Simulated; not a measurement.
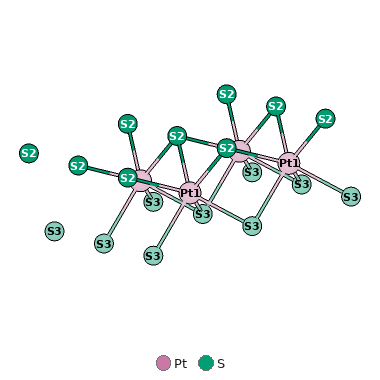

The system is H on a two-dimensional sheet of PtS₂ of the 1H type (3 atoms of substrate and one adsorbate in a 1 × 1 cell); the picture shows it without the atoms that are moved over the map. H is moved over the surface cell; relaxed at each place: the height of the adsorbate's atoms; substrate rigid; the origin of the map has the adsorbate above S2. Places are given modulo a cell vector. The map is drawn in real space over the plane of the surface. The grid has 6 × 6 points; 10 points were computed and 26 follow by symmetry. Energies are in eV, from the lowest grid point. At some places the adsorbate sinks to or below the level of the top layer. With one adsorbate in each 1 × 1 cell, its nearest image is 3.4 Å away, so neighbouring adsorbates interact. These are results of an electronic-structure code, DFT PBE+D3(BJ), scalar-relativistic, plane waves, PAW, not measurements. Settings: cutoff 420 eV, k-mesh 9×9×1, gaussian smearing 0.1 eV, spin-polarised.

Range: position of H4 along the first surface vector from 0.000 to 0.833; position of H4 along the second surface vector from 0.000 to 0.833.

Q: Predict the map.

A: The lowest grid point is at (1/6, 2/6) of the cell vectors [nearest 1 S at 1.41 Å]. The same energy is found at (1/6, 5/6) of the cell vectors [nearest 1 S at 1.41 Å]; (4/6, 5/6) of the cell vectors [nearest 1 S at 1.41 Å]. The highest grid point, a threefold hollow over a second-layer Pt atom, (4/6, 2/6) of the cell vectors, lies 1.04 eV above the lowest. At the lowest point the adsorbate has 1 S at 1.41 Å as nearest neighbours, at the highest 1 Pt at 1.70 Å. Its relaxed height above the top atom is 1.01 Å at the lowest and 0.28 Å at the highest point.

| second ↓, first → | 0/6 | 1/6 | 2/6 | 3/6 | 4/6 | 5/6 |
| --- | --- | --- | --- | --- | --- | --- |
| 5/6 | 0.05 | 0.00 | 0.35 | 0.35 | 0.00 | 0.05 |
| 4/6 | 0.14 | 0.35 | 1.04 | 0.35 | 0.14 | 0.15 |
| 3/6 | 0.54 | 0.35 | 0.35 | 0.54 | 0.64 | 0.64 |
| 2/6 | 0.14 | 0.00 | 0.14 | 0.64 | 1.04 | 0.64 |
| 1/6 | 0.05 | 0.05 | 0.15 | 0.64 | 0.64 | 0.15 |
| 0/6 | 0.09 | 0.05 | 0.14 | 0.54 | 0.14 | 0.05 |

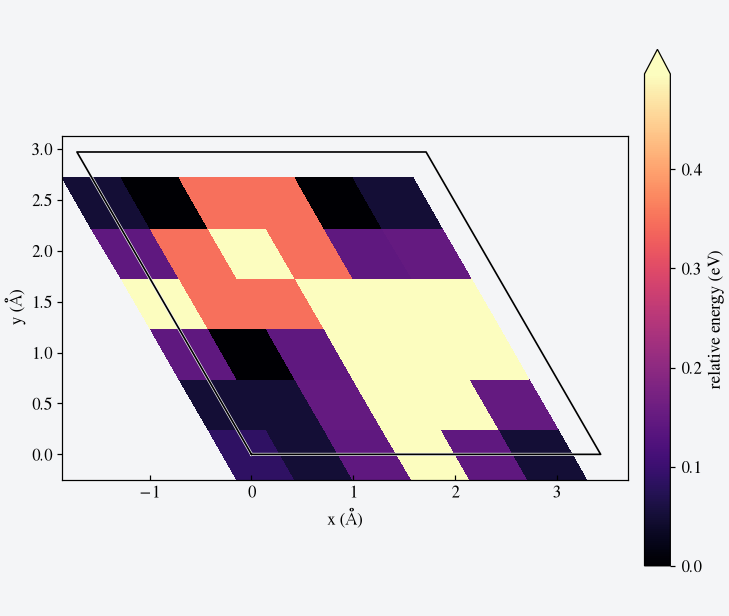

The picture shows one coloured cell a grid point, the outline of one cell of the plane, one colour for all values above the top of the scale.

Each point was launched as `dft run input.yaml --threads 1 --pin off --max-ram 3072MiB --backend cpu --events-out ev --progress --plain --runs-dir out`. Time for the 10 points that were run: 7.7 min on 1 thread of AMD EPYC 9R45 96-Core Processor (Zen 5), with other jobs on the host.
